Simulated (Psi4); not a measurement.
# H3S+ (sulfonium), step by step

We compute a geometry optimisation (B3LYP-D3(BJ)/cc-pVDZ), then the harmonic vibrations, then the energy (CCSD(T)/cc-pVDZ), then the excited states (TDA-B3LYP/cc-pVDZ) of H3S+ (sulfonium). 

The calculation is run with Psi4 1.11.

## Step 1: Starting point

The species is H3S+ (4 atoms), meant as a singlet with charge +1. As SMILES, `[SH3+]`. The coordinates come from a GFN2-xTB relaxation. The run starts from this shape.

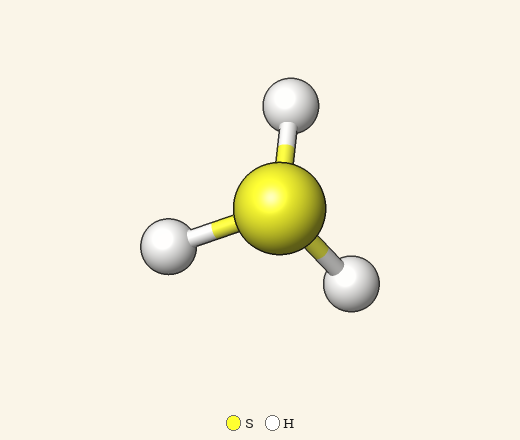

Viewed from a chosen angle; sulfur yellow, hydrogen white.

## Step 2: A geometry optimisation at B3LYP-D3(BJ)/cc-pVDZ (density fitting) (run 1)

job.py

```python
import psi4

psi4.set_memory('1600 MB')
psi4.set_num_threads(1)
psi4.core.set_output_file('run.log', False)

geom = psi4.geometry("""
1 1
S      0.56997919    -0.19069226    -0.84272337
H      1.60252555     0.53086186     1.38772038
H     -0.93380816    -1.96140344     0.23627246
H     -1.23871547     1.62123384    -0.78128837
units bohr
""")

options = {'basis': 'cc-pVDZ', 'geom_maxiter': 60}
psi4.set_options(options)

E = psi4.optimize('B3LYP-D3BJ')
print(f'total energy {E:.8f} hartree = {E * 27.211386:.5f} eV')
print(geom.to_string(dtype='xyz', units='Angstrom'))
```

The run is started by

```sh
$ python job.py
```

run.log:

```text
gradient() will perform analytic gradient computation.

   => Loading Basis Set <=

    Name: CC-PVDZ
    Role: ORBITAL
    Keyword: BASIS

   => B3LYP-D3(BJ): Empirical Dispersion <=

        s6 =       1.000000
        s8 =       1.988900
        a1 =       0.398100
        a2 =       4.421100

         ---------------------------------------------------------
                                   SCF
                              RKS Reference
                        1 Threads,   1525 MiB Core
         ---------------------------------------------------------

  ==> Geometry <==

    Molecular point group: c1
    Full point group: C1

    Geometry (in Bohr), charge = 1, multiplicity = 1:

       Center              X                  Y                   Z               Mass
    ------------   -----------------  -----------------  -----------------  -----------------
         S            0.065659104223    -0.021966730462    -0.097076689585    31.972071174400
         H            1.098205464223     0.699587389538     2.133367060415     1.007825032230
         H           -1.438128245777    -1.792677910462     0.981919140415     1.007825032230
         H           -1.743035555777     1.789959369538    -0.035641689585     1.007825032230

  Running in c1 symmetry.

  Rotational constants: A =      4.89529  B =      4.89376  C =      4.27677 [cm^-1]
  Rotational constants: A = 146757.04502  B = 146711.35971  C = 128214.28834 [MHz]
  Nuclear repulsion =   19.543150808473719

  Charge       = 1
  Multiplicity = 1
  Electrons    = 18
  Nalpha       = 9
  Nbeta        = 9

  ==> Algorithm <==

  SCF Algorithm Type is DF.
  DIIS enabled.
  MOM disabled.
  Fractional occupation disabled.
  Guess Type is SAD.
  Energy threshold   = 1.00e-08
  Density threshold  = 1.00e-08
  Integral threshold = 1.00e-12

  ==> Primary Basis <==

  Basis Set: CC-PVDZ
    Blend: CC-PVDZ
    Number of shells: 17
    Number of basis functions: 33
    Number of Cartesian functions: 34
    Spherical Harmonics?: true
    Max angular momentum: 2

  ==> DFT Potential <==

   => LibXC <=

    Version 7.1.2

   => Composite Functional: B3LYP-D3BJ2B <=

    B3LYP-d3bj2b Hyb-GGA Exchange-Correlation Functional

    Deriv               =              1
    GGA                 =           TRUE
    Meta                =          FALSE

    Exchange Hybrid     =           TRUE
    MP2 Hybrid          =          FALSE

   => Exchange Functionals <=

    0.0800   Slater exchange
    0.7200         Becke 88

   => Exact (HF) Exchange <=

    0.2000               HF

   => Correlation Functionals <=

    0.1900   Vosko, Wilk & Nusair (VWN5_RPA)
    0.8100   Lee, Yang & Parr

   => LibXC Density Thresholds  <==

    XC_HYB_GGA_XC_B3LYP:  1.00E-15

   => Molecular Quadrature <=

    Radial Scheme          =       TREUTLER
    Pruning Scheme         =           NONE
    Nuclear Scheme         =       TREUTLER

    Blocking Scheme        =         OCTREE
    BS radius alpha        =              1
    Pruning alpha          =              1
    Radial Points          =             75
    Spherical Points       =            302
    Total Points           =          86801
    Total Blocks           =            694
    Max Points             =            256
    Max Functions          =             33
    Weights Tolerance      =       1.00E-15

   => Loading Basis Set <=

    Name: (CC-PVDZ AUX)
    Role: JKFIT
    Keyword: DF_BASIS_SCF

  ==> Integral Setup <==

  DFHelper Memory: AOs need 0.002 GiB; user supplied 1.034 GiB.
  SCF_SUBTYPE=INCORE selected. In-core MEM_DF algorithm will be used.
  Using in-core AOs.

  ==> MemDFJK: Density-Fitted J/K Matrices <==

    J tasked:                   Yes
    K tasked:                   Yes
    wK tasked:                   No
    Memory [MiB]:              1058
    Algorithm:                 Core
    Schwarz Cutoff:           1E-12
    Mask sparsity (%):       0.0000
    Fitting Condition:        1E-10

   => Auxiliary Basis Set <=

  Basis Set: (CC-PVDZ AUX)
    Blend: CC-PVDZ-JKFIT
    Number of shells: 63
    Number of basis functions: 181
    Number of Cartesian functions: 205
    Spherical Harmonics?: true
    Max angular momentum: 3

  Cached 100.0% of DFT collocation blocks in 0.083 [GiB].

  Minimum eigenvalue in the overlap matrix is 2.3546908351E-02.
  Reciprocal condition number of the overlap matrix is 6.0020511905E-03.
    Using symmetric orthogonalization.

  ==> Pre-Iterations <==

  SCF Guess: Superposition of Atomic Densities via on-the-fly atomic UHF (no occupation information).

   -------------------------
    Irrep   Nso     Nmo
   -------------------------
     A         33      33
   -------------------------
    Total      33      33
   -------------------------

  ==> Iterations <==

                           Total Energy        Delta E     RMS |[F,P]|

   @DF-RKS iter SAD:  -399.96342455343125   -3.99963e+02   0.00000e+00
   @DF-RKS iter   1:  -399.68531807295807    2.78106e-01   2.99589e-03 ADIIS/DIIS
   @DF-RKS iter   2:  -399.68728494592386   -1.96687e-03   2.24224e-03 ADIIS/DIIS
   @DF-RKS iter   3:  -399.69048759267889   -3.20265e-03   2.29338e-04 ADIIS/DIIS
   @DF-RKS iter   4:  -399.69052556826381   -3.79756e-05   2.63224e-05 DIIS
   @DF-RKS iter   5:  -399.69052607017397   -5.01910e-07   4.10510e-06 DIIS
   @DF-RKS iter   6:  -399.69052608199473   -1.18208e-08   1.58742e-07 DIIS
   @DF-RKS iter   7:  -399.69052608201218   -1.74509e-11   5.65058e-09 DIIS
  Energy and wave function converged.

  ==> Post-Iterations <==

   Electrons on quadrature grid:
      Ntotal   =   18.0000022956 ; deviation = 2.296e-06

    Orbital Energies [Eh]
    ---------------------

[... 20 lines left out ...]
  @DF-RKS Final Energy:  -399.69052608201218
[... 4 lines left out ...]
    One-Electron Energy =                -583.9763009711635959
[... 1 line left out ...]
    DFT Exchange-Correlation Energy =     -21.3502903700733206
[... 1 line left out ...]
    VV10 Nonlocal Energy =                  0.0000000000000000
[... 15 lines left out ...]
 Dipole X            :          0.5981813           -1.0324127           -0.4342314
[... 1 line left out ...]
 Dipole Z            :         -0.8842745            1.5264175            0.6421430
[... 118 lines left out ...]
	                                 ==> Convergence Check <==
[... 6 lines left out ...]
	   Step    Total Energy     Delta E     Max Force     RMS Force      Max Disp      RMS Disp   ~
[... 79 lines left out ...]
    Weights Tolerance      =       1.00E-15
[... 41 lines left out ...]
   @DF-RKS iter   0:  -399.66396968499390   -3.99664e+02   1.29835e-03
[... 1 line left out ...]
   @DF-RKS iter   2:  -399.69088416313247   -3.30803e-05   2.12125e-04 ADIIS/DIIS
[... 1 line left out ...]
   @DF-RKS iter   4:  -399.69091308028419   -3.75287e-07   5.50041e-06 DIIS
[... 1 line left out ...]
   @DF-RKS iter   6:  -399.69091310256300   -7.27596e-12   1.17734e-08 DIIS
[... 1 line left out ...]
  Energy and wave function converged.
[... 12 lines left out ...]
  @DF-RKS Final Energy:  -399.69091310256306
[... 4 lines left out ...]
    One-Electron Energy =                -583.5359449447676070
[... 1 line left out ...]
    DFT Exchange-Correlation Energy =     -21.3387159883318844
[... 1 line left out ...]
    VV10 Nonlocal Energy =                  0.0000000000000000
[... 15 lines left out ...]
 Dipole X            :          0.6001019           -1.0411157           -0.4410137
[... 1 line left out ...]
 Dipole Z            :         -0.8870522            1.5389623            0.6519102
[... 87 lines left out ...]
	                                 ==> Convergence Check <==
[... 6 lines left out ...]
	   Step    Total Energy     Delta E     Max Force     RMS Force      Max Disp      RMS Disp
[... 68 lines left out ...]
    Weights Tolerance      =       1.00E-15
[... 32 lines left out ...]
   @DF-RKS iter   0:  -399.69149721397116   -3.99691e+02   3.43264e-05
[... 1 line left out ...]
   @DF-RKS iter   2:  -399.69092094027201   -2.03674e-08   2.47205e-06 DIIS
[... 1 line left out ...]
   @DF-RKS iter   4:  -399.69092094456653   -5.30349e-11   5.69410e-08 DIIS
[... 1 line left out ...]
   @DF-RKS iter   6:  -399.69092094456829    1.13687e-13   3.34645e-10 DIIS
[... 7 lines left out ...]
    Final Occupation by Irrep:
[... 9 lines left out ...]
    Nuclear Repulsion Energy =             19.3054567149697576
[... 1 line left out ...]
    Two-Electron Energy =                 185.8877239261642842
[... 1 line left out ...]
    Empirical Dispersion Energy =          -0.0022950551351442
[... 1 line left out ...]
    Total Energy =                       -399.6909209445682905
[... 15 lines left out ...]
 Dipole Y            :         -0.2000997            0.3475348            0.1474351
[... 42 lines left out ...]
    Weights Tolerance      =       1.00E-15
[... 47 lines left out ...]
	Measures of convergence in internal coordinates in au.
[... 6 lines left out ...]
	  Convergence Criteria     1.00e-06 *    3.00e-04 *             o    1.20e-03 *             o
[... 86 lines left out ...]
                           Total Energy        Delta E     RMS |[F,P]|
[... 2 lines left out ...]
   @DF-RKS iter   1:  -399.69093357457353    1.03071e-03   1.37928e-05 DIIS
[... 1 line left out ...]
   @DF-RKS iter   3:  -399.69093373088708   -2.27371e-08   2.18186e-06 DIIS
[... 1 line left out ...]
   @DF-RKS iter   5:  -399.69093373433367   -8.17408e-11   3.22293e-08 DIIS
[... 1 line left out ...]
  Energy and wave function converged.
[... 6 lines left out ...]
    Orbital Energies [Eh]
    ---------------------

    Doubly Occupied:

       1A    -89.250274     2A     -8.310482     3A     -6.271766
       4A     -6.271766     5A     -6.267085     6A     -1.096188
       7A     -0.754509     8A     -0.754498     9A     -0.656051

    Virtual:

      10A     -0.261646    11A     -0.261636    12A     -0.233280
      13A      0.048942    14A      0.048946    15A      0.157439
      16A      0.185885    17A      0.185891    18A      0.201702
[... 4 lines of this table left out ...]
      31A      1.668146    32A      1.803503    33A      1.803535

    Final Occupation by Irrep:
              A
    DOCC [     9 ]
    NA   [     9 ]
    NB   [     9 ]

  @DF-RKS Final Energy:  -399.69093373433446

   => Energetics <=

    Nuclear Repulsion Energy =             19.3093344124603057
    One-Electron Energy =                -583.5515097426040256
    Two-Electron Energy =                 185.8927153667083587
    DFT Exchange-Correlation Energy =     -21.3391791716027903
    Empirical Dispersion Energy =          -0.0022945992963702
    VV10 Nonlocal Energy =                  0.0000000000000000
    Total Energy =                       -399.6909337343345214

Computation Completed

Properties will be evaluated at   0.000000,   0.000000,   0.000000 [a0]

Properties computed using the SCF density matrix

 Multipole Moments:

 ------------------------------------------------------------------------------------
     Multipole            Electronic (a.u.)      Nuclear  (a.u.)        Total (a.u.)
 ------------------------------------------------------------------------------------

 L = 1.  Multiply by 2.5417464519 to convert [e a0] to [Debye]
 Dipole X            :          0.5898176           -1.0286370           -0.4388194
 Dipole Y            :         -0.1973956            0.3442722            0.1468766
 Dipole Z            :         -0.8719679            1.5206854            0.6487174
 Magnitude           :                                                    0.7968498

 ------------------------------------------------------------------------------------

	total time  =          1 seconds =       0.02 minutes

         ------------------------------------------------------------
                                   SCF GRAD
         ------------------------------------------------------------

  ==> Geometry <==

    Molecular point group: c1
    Full point group: C1

    Geometry (in Bohr), charge = 1, multiplicity = 1:

       Center              X                  Y                   Z               Mass
    ------------   -----------------  -----------------  -----------------  -----------------
         S            0.065418980544    -0.021894930801    -0.096712140587    31.972071174400
         H            1.133104409045     0.707028403395     2.149531878540     1.007825032230
         H           -1.448795206186    -1.830211220423     0.977421494105     1.007825032230
         H           -1.759649897154     1.817773905293    -0.058873752268     1.007825032230

  Nuclear repulsion =   19.309334412460306

   => Molecular Quadrature <=

    Radial Scheme          =       TREUTLER
    Pruning Scheme         =           NONE
    Nuclear Scheme         =       TREUTLER

    Blocking Scheme        =         OCTREE
    BS radius alpha        =              1
    Pruning alpha          =              1
    Radial Points          =             75
    Spherical Points       =            302
    Total Points           =          86804
    Total Blocks           =            696
    Max Points             =            255
    Max Functions          =             33
    Weights Tolerance      =       1.00E-15

  -Total Gradient:
     Atom            X                  Y                   Z
    ------   -----------------  -----------------  -----------------
       1       -0.000002418810    -0.000003484933    -0.000015885300
       2        0.000000642249    -0.000001909635     0.000013726681
       3        0.000001345253     0.000006892269     0.000003130791
       4        0.000000785781     0.000004681553    -0.000000799574

	total time  =          0 seconds =       0.00 minutes

    			-----------------------------------------

    			 OPTKING 3.0: for geometry optimizations

    			        with contributions from

    			-----------------------------------------

	                            ===> Fragment 1 <==

	 Z (Atomic Numbers)          Masses                          Geom
	      16.000000            31.972071          0.06541898 -0.02189493 -0.09671214
	       1.000000             1.007825          1.13310441  0.70702840  2.14953188
	       1.000000             1.007825         -1.44879521 -1.83021122  0.97742149
	       1.000000             1.007825         -1.75964990  1.81777391 -0.05887375

	 - Coordinate -           - BOHR/RAD -       - ANG/DEG -
	 R(1,2)           =         2.591697           1.371467
	 R(1,3)           =         2.591643           1.371439
	 R(1,4)           =         2.591658           1.371446
[... 5 lines of this table left out ...]
	 O(4,1,2,3)       =        -1.455974         -83.421147

	        --- Internal Coordinate Step in ANG or DEG, aJ/ANG or AJ/DEG ---
	-------------------------------------------------------------------------------
	           Coordinate      Previous         Force          Change          New
	           ----------      --------        ------          ------        ------
	               R(1,2)       1.37147       -0.00009       -0.00002       1.37144
	               R(1,3)       1.37144        0.00003        0.00001       1.37145
	               R(1,4)       1.37145       -0.00002       -0.00001       1.37144
[... 5 lines of this table left out ...]
	           O(4,1,2,3)     -83.42115       -0.00000        0.00198     -83.41917
	-------------------------------------------------------------------------------

	                                 ==> Convergence Check <==

	Measures of convergence in internal coordinates in au.

	Criteria marked as inactive (o), active & met (*), and active & unmet ( ).

	----------------------------------------------------------------------------------------------
	   Step    Total Energy     Delta E     Max Force     RMS Force      Max Disp      RMS Disp
	----------------------------------------------------------------------------------------------
	  Convergence Criteria     1.00e-06 *    3.00e-04 *             o    1.20e-03 *             o
	----------------------------------------------------------------------------------------------
	     4    -399.69093373   -1.28e-05      1.07e-05 *    5.49e-06 o    8.00e-05 *    4.94e-05 o  ~
	----------------------------------------------------------------------------------------------

Next Geometry in Ang
	Fragment 1 (Ang)

	    S   0.0346140432  -0.0115864886  -0.0511452223
	    H   0.5996301991   0.3741678501   1.1374707581
	    H  -0.7666895579  -0.9685332967   0.5172094161
	    H  -0.9311594504   0.9619274115  -0.0311549971

    Final optimized geometry and variables:
    Molecular point group: c1
    Full point group: C1

    Geometry (in Bohr), charge = 1, multiplicity = 1:

    S            0.065418980544    -0.021894930801    -0.096712140587
    H            1.133104409045     0.707028403395     2.149531878540
    H           -1.448795206186    -1.830211220423     0.977421494105
    H           -1.759649897154     1.817773905293    -0.058873752268

[set-up sections that repeat, and orbital energies of the middle runs, are left out above]
```

Standard output:

```text
Some dependencies such as QCElemental have not yet finished migration to pydantic v2. If issues are encountered please downgrade pydantic or upgrade QCElemental as appropriate
Optimizer: Optimization complete!
total energy -399.69093373 hartree = -10876.14428 eV
4
1 1 H3S
S                     0.034618233649    -0.011586298409    -0.051177860794
H                     0.599613030576     0.374143318373     1.137483283732
H                    -0.766669406041    -0.968506068560     0.517229179900
H                    -0.931166624332     0.961924524831    -0.031154648007
```

Wall time 14 s (1 thread of Intel Xeon Platinum 8375C at 2.90GHz (Ice Lake), shared host); peak memory 0.37 GiB.

Step by step:

| step | energy from the first frame kept (eV) | largest force (eV/Å) |
| --- | --- | --- |
| 0 | 0.0000 | 0.5088 |
| 1 | -0.0105 | 0.1144 |
| 2 | -0.0107 | 0.0846 |
| 3 | -0.0111 | 0.0008 |

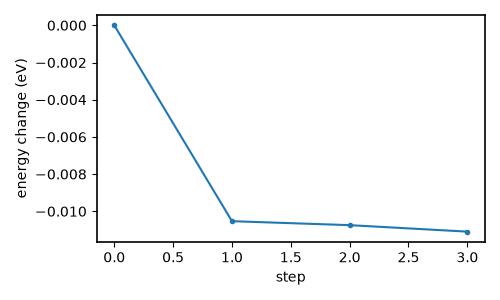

Energy along the run.

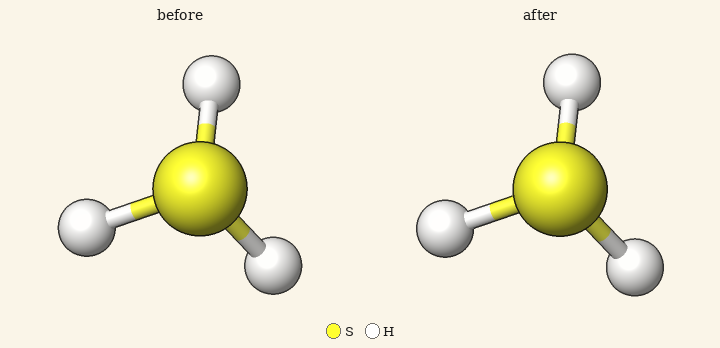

Before and after, at one scale.

After the run. Bond lengths: S1–H2 1.371 Å, S1–H3 1.371 Å, S1–H4 1.371 Å. Angles: H2–S1–H3 94.5°, H2–S1–H4 94.5°, H3–S1–H4 94.5°.

## Step 3: Vibrational wavenumbers at B3LYP-D3(BJ)/cc-pVDZ (density fitting) (run 2)

calc.inp

```
memory 1.6 GB

molecule molecule1 {
  1 1
  S
  H 1 1.371467
  H 1 1.371439 2 94.45786
  H 1 1.371446 3 94.46177 2 -94.83956
}

set reference rks
set t 600.0
set rotational_symmetry_number 3

e, wfn = frequency('b3lyp-d3bj/cc-pVDZ', return_wfn=True)
print_variables()
```

The run is started by

```sh
$ psi4 calc.inp calc.out -n 1
```

calc.out, shortened:

```text
[...]
  Running in c1 symmetry.
[...]
  Nuclear repulsion =   19.309333519949107
[...]
  Multiplicity = 1
[...]
  Nalpha       = 9
  Nbeta        = 9
[...]
    Number of basis functions: 33
[...]
   @DF-RKS iter   1:  -399.68557092553425    2.56429e-01   3.00237e-03 ADIIS/DIIS
[...]
   @DF-RKS iter   8:  -399.69093315867974   -9.09495e-13   7.29833e-09 DIIS
[...]
    Orbital Energies [Eh]
    ---------------------
    Doubly Occupied:
       1A    -89.250274     2A     -8.310481     3A     -6.271768
       4A     -6.271763     5A     -6.267085     6A     -1.096188
       7A     -0.754640     8A     -0.754366     9A     -0.656051
[...]
  @DF-RKS Final Energy:  -399.69093315867974
   => Energetics <=
    Nuclear Repulsion Energy =             19.3093213036457385
    One-Electron Energy =                -583.5514871186013579
    Two-Electron Energy =                 185.8927051324222646
    DFT Exchange-Correlation Energy =     -21.3391778770824594
    Empirical Dispersion Energy =          -0.0022945990639437
    VV10 Nonlocal Energy =                  0.0000000000000000
    Total Energy =                       -399.6909331586796839
[...]
  -Total Gradient:
     Atom            X                  Y                   Z
    ------   -----------------  -----------------  -----------------
       1        0.000022491137    -0.000032656092    -0.000015202852
       2       -0.000088357934     0.000104553371     0.000010915003
       3        0.000000502947    -0.000066972283     0.000102252069
       4        0.000065379985    -0.000006128225    -0.000094352766
[...]
  ==> Harmonic Vibrational Analysis <==
[...]
  Freq [cm^-1]                1042.7567           1193.2187           1193.3178
[...]
  IR activ [km/mol]            12.5246              0.6756              0.6625
[...]
  Freq [cm^-1]                2585.2793           2597.8742           2599.0393
[...]
  IR activ [km/mol]            56.5812             90.4398             90.2644
[...]
  Total E_0, Enthalpy at 0 [K]                                                         -399.66539209 [Eh]
[...]
  Total H, Enthalpy at  600.00 [K]                                                     -399.65663687 [Eh]
[...]
  Total G, Gibbs energy at  600.00 [K]                                                 -399.71121077 [Eh]
[...]
```

Run time: 45 s. Hardware: 1 thread of Intel Xeon Platinum 8375C at 2.90GHz (Ice Lake), shared host; peak memory 0.36 GiB.

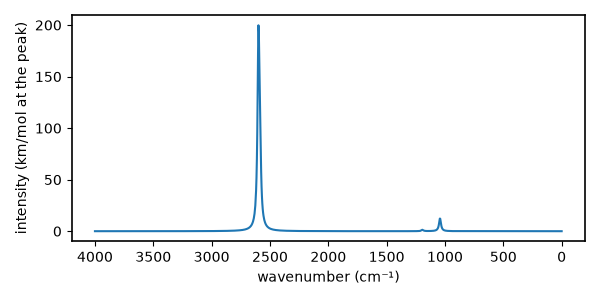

Harmonic infrared spectrum, unscaled, lines broadened by 10 cm⁻¹.

(Continued in part 2 of 2.)
